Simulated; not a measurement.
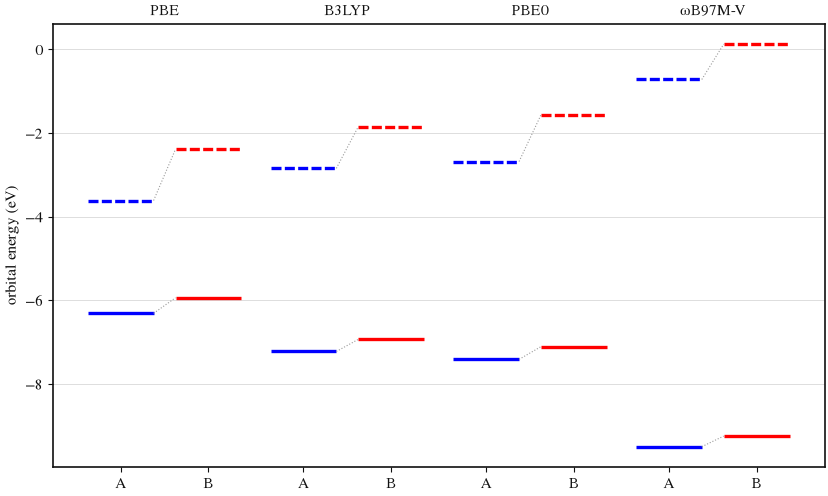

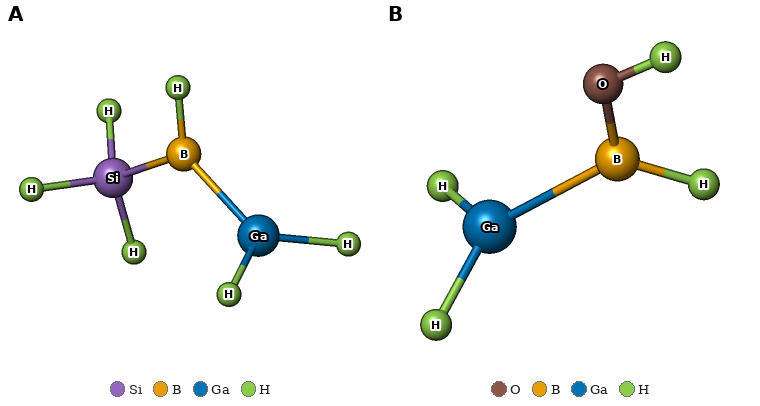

One change: A, GaBSiH₆ (SMILES [SiH3][BH][GaH2]), becomes B, GaBH₄O (SMILES O[BH][GaH2]). SiH₃ on B is replaced by OH. HOMO (solid) and LUMO (dashed) computed in def2-TZVPP at PBE0-D4/def2-TZVP geometries, both minima by their frequencies, gas phase. Empty levels above zero depend strongly on the basis.

### What does the change do to HOMO and LUMO?

PBE: the HOMO rises by 0.37 eV, the LUMO rises by 1.23 eV, and the separation goes from 2.70 to 3.55 eV. B3LYP: the HOMO rises by 0.29 eV, the LUMO rises by 0.99 eV, and the separation goes from 4.38 to 5.09 eV. PBE0: the HOMO rises by 0.30 eV, the LUMO rises by 1.12 eV, and the separation goes from 4.73 to 5.54 eV. ωB97M-V: the HOMO rises by 0.25 eV, the LUMO rises by 0.85 eV, and the separation goes from 8.78 to 9.37 eV.

### Do the functionals agree on the effect?

They agree on the direction for both levels; the HOMO shift lies between 0.25 and 0.37 eV and the LUMO shift between 0.85 and 1.23 eV, while the separations themselves differ by up to 6.1 eV between functionals.
